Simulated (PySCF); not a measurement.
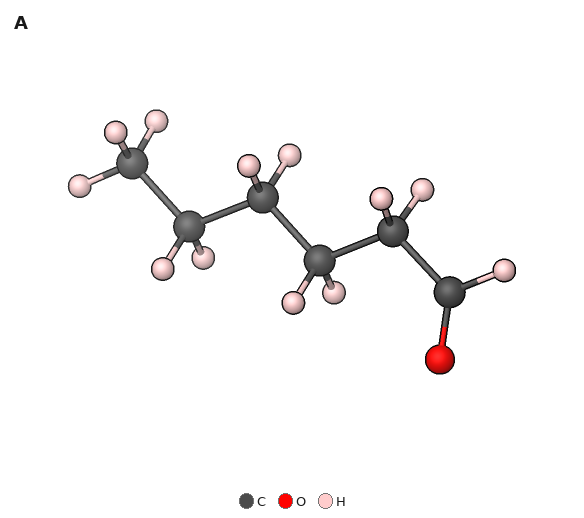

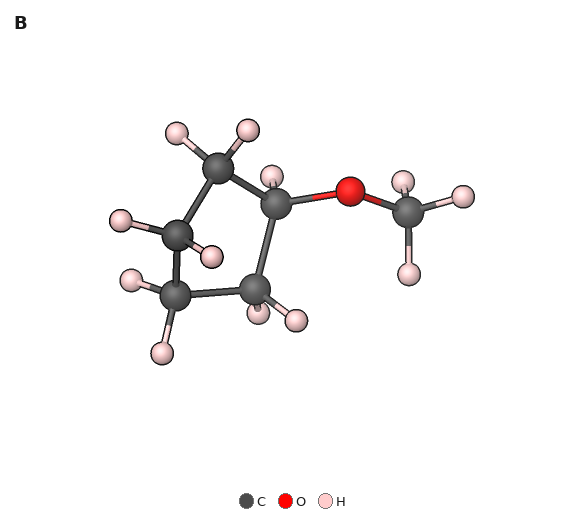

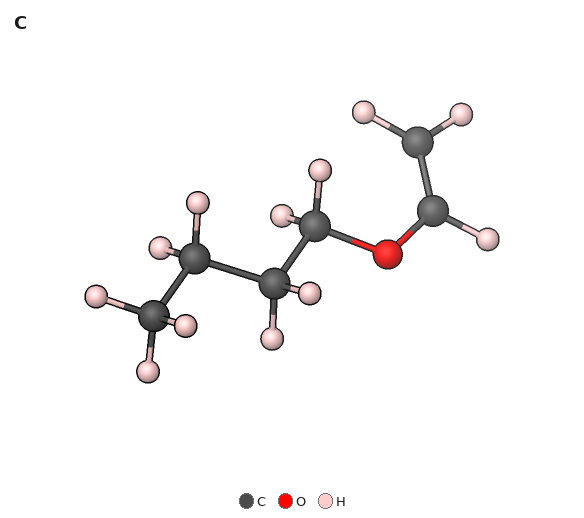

3 stationary structures of one formula. Geometries: PBE0-D3(BJ)/def2-SVP. Electronic energies: PBE0-D3(BJ)/def2-SVP (PySCF 2.14.0), without zero-point energy. No frequency run is at hand to confirm each as a minimum. Each is one conformer, not always the lowest.

**How are they related?**

They are constitutional isomers of C6H12O: A `CCCCCC=O`, B `COC1CCCC1`, C `C=COCCCC`.

**Which structure is the most stable?**

A is lowest; B lies 3.3 kcal/mol above it, C lies 17.3 kcal/mol above it.

Run times: 3 timed runs behind this (PBE0-D3(BJ)/def2-SVP geometry optimisation; inputs of 19 atoms) took 35 to 56 s of wall time each, on one thread (processor not recorded).
